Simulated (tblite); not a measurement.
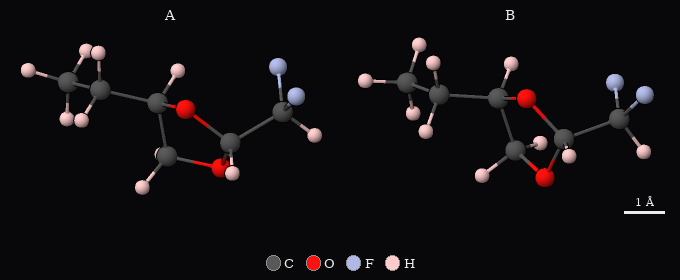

Two geometries of C6H10F2O2, drawn at one scale. One is the start of a relaxation, the other its converged end. A ball-and-stick model, seen at a tilt.

Computed with GFN2-xTB geometry optimisation, gas phase in tblite 0.8.0. 

> Which one is relaxed?

Structure B is the relaxed one. The largest move after the best rigid fit is that of an H atom, 1.03 Å. By element the largest moves are H 1.03 Å, O 0.82 Å, F 0.59 Å, C 0.33 Å. Some distances before and after: C–O 1.444 → 1.387 Å, C–C 1.515 → 1.544 Å, C–C 1.533 → 1.556 Å, C–H 1.106 → 1.088 Å. Bond angles that change, for instance: C–O–C 104.7° → 108.2°, O–C–H 107.1° → 109.7°, O–C–H 106.6° → 108.9°. Groups turn about C–O by about 55°, C–C by about 50°, C–O by about 45°. The energy falls by 0.205 eV in 119 geometry steps. The run took 0.72 s on 1 thread of Arm Neoverse V2, on a shared host.
